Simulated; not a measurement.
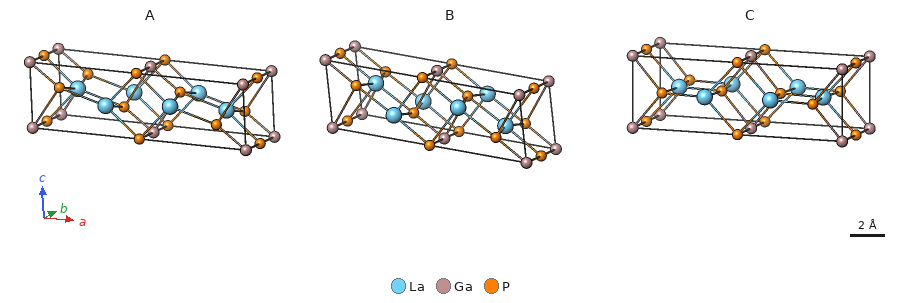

3 geometries from one relaxation of a crystal of La2GaP3 (built on the Li2HfO3-12 type type), in shuffled order. The picture is a ball-and-stick view of the conventional cell (2 times the calculation's cell), seen slightly off an axis. Lengths and directions refer to the drawn axes.

All numbers below come from an electronic-structure code, DFT, PBEsol, plane waves, PAW. Set-up: plane-wave cutoff 420 eV; k-point mesh 4 × 4 × 6; occupations fermi dirac; smearing width 0.03 eV; no spin polarisation; cell and atoms relaxed; force threshold 0.01 eV/Å; at most 120 steps.

Q: Put them in the order of the run, from the start to the converged end.

A: C, A, B. They are steps 0, 5, 16, at +357 meV per atom, +135 meV per atom relative to the last. The largest moves relative to the cell, 0.76 Å, are those of P atoms. By element the largest moves are P 0.76 Å, La 0.54 Å. Ga stays in place. The volume changes by −8.8 %, with a 12.983 → 12.112 Å (−6.7 %), b 5.646 → 6.047 Å (+7.1 %), c 4.320 → 4.062 Å (−6.0 %), β 91.2° → 103.9°. Some distances before and after: La–P 4.951 → 3.021 Å, Ga–P 2.824 → 2.385 Å, La–P 2.639 → 2.880 Å, La–P 2.831 → 3.051 Å. New near contacts form: La–P (4.95 → 3.02 Å). Among the angles between lasting bonds that change: La–P–Ga 132.9° → 178.5°, P–La–P 135.9° → 178.0°, P–La–P 130.7° → 91.5°. The space group stays C2/m (No. 12). Over 14 accepted moves (16 points after the start) the energy falls by 357 meV per atom. The largest force component goes from 2.6 to 0.00054 eV/Å. Pressure: 2.25 GPa at the start and 0.00 GPa at the end. The SCF was repeated twice at an unchanged geometry on a basis and grid sized afresh for the cell, which shifted the energy by 0.1 meV per atom at most.

Timing: the PBEsol relaxation behind this (6 atoms in its input) took 70 s (wall time) on 2 threads of AMD EPYC 7R13 (Zen 3), with a peak memory of 0.7 GiB. The command was `dft run input.yaml --threads 2 --pin off --max-ram 18432MiB --backend cpu --events-out ev --progress --plain --runs-dir out`. The host was shared, and the program was a development build.
